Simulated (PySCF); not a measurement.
**C₄H₄S₂: spin–spin coupling calculation**

The run: spin–spin coupling calculation of C₄H₄S₂ (2-thiophenethiol), SMILES Sc1cccs1. Method and program: PBE0/6-31G indirect spin-spin coupling, non-relativistic, gas phase (PySCF 2.14.0).

Some settings of this run were made unusual or wrong on purpose. The geometry comes from this level: GFN2-xTB.

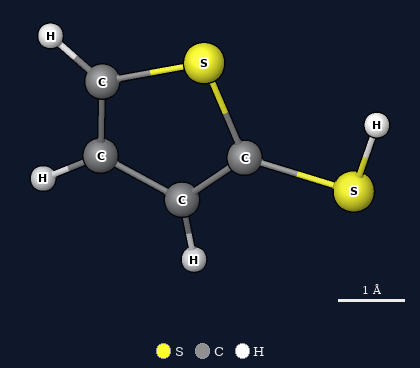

**Figure 1.** The input geometry (ball-and-stick view, seen at a tilt). Bond lengths as drawn: C–C 1.36 to 1.41 Å, C–H 1.07 to 1.08 Å, C–S 1.72 to 1.76 Å and H–S 1.33 Å.

## Input
```
{"job": {"kind": "j", "xc": "PBE0", "basis": "6-31G", "scf": {"max_cycle": 82}}, "charge": 0, "multiplicity": 1}
S      2.693829    -0.011068    -0.077781
C      0.940350     0.056782    -0.013154
C      0.084950    -0.970793    -0.270641
C     -1.268372    -0.589496    -0.130967
C     -1.420688     0.708507     0.227597
S      0.092660     1.512213     0.405871
H      2.889278     1.257620     0.276286
H      0.413256    -1.955217    -0.548303
H     -2.092169    -1.261157    -0.292738
H     -2.324212     1.257262     0.401303
```

The first line tells a small driver script what to run in PySCF; the rest is the geometry in Å.

Command:
```bash
OMP_NUM_THREADS=1 python <driver script> task.json out
```

## What the program printed
```
final grid: 89816 points
cycle   1  E = -950.5479456789  dE =  1.236e+00  |g| = 3.318e-01  |ddm| = 3.641e+00
cycle   2  E = -950.5130142301  dE =  3.493e-02  |g| = 4.870e-01  |ddm| = 1.287e+00
cycle   3  E = -950.5812129873  dE = -6.820e-02  |g| = 7.050e-02  |ddm| = 7.551e-01
cycle   4  E = -950.5826528534  dE = -1.440e-03  |g| = 2.270e-02  |ddm| = 1.273e-01
cycle   5  E = -950.5827680154  dE = -1.152e-04  |g| = 1.245e-02  |ddm| = 5.044e-02
cycle   6  E = -950.5828153963  dE = -4.738e-05  |g| = 1.997e-03  |ddm| = 1.876e-02
cycle   7  E = -950.5828163158  dE = -9.195e-07  |g| = 8.879e-04  |ddm| = 3.525e-03
cycle   8  E = -950.5828165326  dE = -2.168e-07  |g| = 8.619e-05  |ddm| = 1.073e-03
cycle   9  E = -950.5828165352  dE = -2.516e-09  |g| = 2.902e-05  |ddm| = 2.324e-04
cycle  10  E = -950.5828165354  dE = -2.801e-10  |g| = 4.248e-06  |ddm| = 6.446e-05
converged SCF energy = -950.5828165354

Indirect spin-spin couplings (Hz)
  i      j    bonds     total        FC       PSO       DSO        SD
  0 S    1 C    1    -14.414   -13.970    -0.502     0.058         -
  0 S    2 C    2      4.435     5.018    -0.580    -0.004         -
  0 S    3 C    3      0.802     0.891    -0.070    -0.020         -
  0 S    4 C    3     -0.913    -0.426    -0.464    -0.023         -
  0 S    6 H    1     28.762    25.450     3.168     0.144         -
  0 S    7 H    3      0.833     0.871    -0.037    -0.001         -
  0 S    8 H    4      0.207     0.333    -0.034    -0.092         -
  0 S    9 H    4     -0.496    -0.349    -0.039    -0.108         -
  1 C    2 C    1     85.534    91.579    -6.371     0.326         -
  1 C    3 C    2     -1.036    -1.226     0.145     0.045         -
  1 C    4 C    2     11.101    11.638    -0.588     0.051         -
  1 C    5 S    1    -17.338   -12.258    -5.146     0.065         -
  1 C    6 H    2     -3.903    -3.925    -0.136     0.158         -
  1 C    7 H    2     -0.917     0.252    -0.989    -0.181         -
  1 C    8 H    3     11.766    12.044     0.161    -0.439         -
  1 C    9 H    3      3.448     3.914     0.011    -0.477         -
  2 C    3 C    1     76.827    80.511    -3.954     0.270         -
  2 C    4 C    2     -4.288    -4.368     0.064     0.016         -
  2 C    5 S    2      0.336     0.796    -0.458    -0.001         -
  2 C    6 H    3      6.484     7.025    -0.086    -0.455         -
  2 C    7 H    1    169.387   167.772     0.506     1.109         -
  2 C    8 H    2      0.259     1.089    -0.537    -0.293         -
  2 C    9 H    3      8.944     9.382     0.084    -0.522         -
  3 C    4 C    1     80.519    86.985    -6.726     0.260         -
  3 C    5 S    2      0.283     0.635    -0.348    -0.004         -
  3 C    6 H    4      0.289     0.605     0.017    -0.332         -
  3 C    7 H    2     -0.329     0.506    -0.532    -0.303         -
  3 C    8 H    1    167.085   165.678     0.387     1.019         -
  3 C    9 H    2     -3.562    -2.165    -0.962    -0.435         -
  4 C    5 S    1    -13.494    -8.786    -4.759     0.051         -
  4 C    6 H    4     -0.914    -0.483    -0.120    -0.312         -
  4 C    7 H    3     10.303    10.639     0.170    -0.507         -
  4 C    8 H    2      1.598     2.938    -0.981    -0.359         -
  4 C    9 H    1    189.398   188.304     0.024     1.069         -
  5 S    6 H    3      1.546     1.609    -0.149     0.087         -
  5 S    7 H    3      1.281     1.487    -0.065    -0.142         -
  5 S    8 H    3      1.843     2.006    -0.019    -0.144         -
  5 S    9 H    2      8.932     9.895    -0.892    -0.071         -
  6 H    7 H    4     -1.644     0.041     0.356    -2.041         -
  6 H    8 H    5     -0.855     0.152     0.401    -1.407         -
  7 H    8 H    3      4.716     5.096     0.224    -0.604         -
  7 H    9 H    4     -1.072     0.266     0.688    -2.027         -
  8 H    9 H    3      6.597     7.341     0.109    -0.853         -
```

## What the run reported

| quantity | value |
| --- | --- |
| outcome | converged |
| total energy | −950.582817 hartree |
| HOMO | −6.08 eV |
| LUMO | −0.20 eV |
| dipole moment | 1.14 D |
| hardware | 1 CPU thread, shared host |
| wall time | 3.2 s |
| peak memory | 0.52 GiB |

## Diagnosis

Some settings of this run were drawn to be unusual or wrong. It converged; results that depend on the unusual settings are not reference values.

Hardware: one thread of AMD EPYC 9R14. The machine was shared with other jobs.
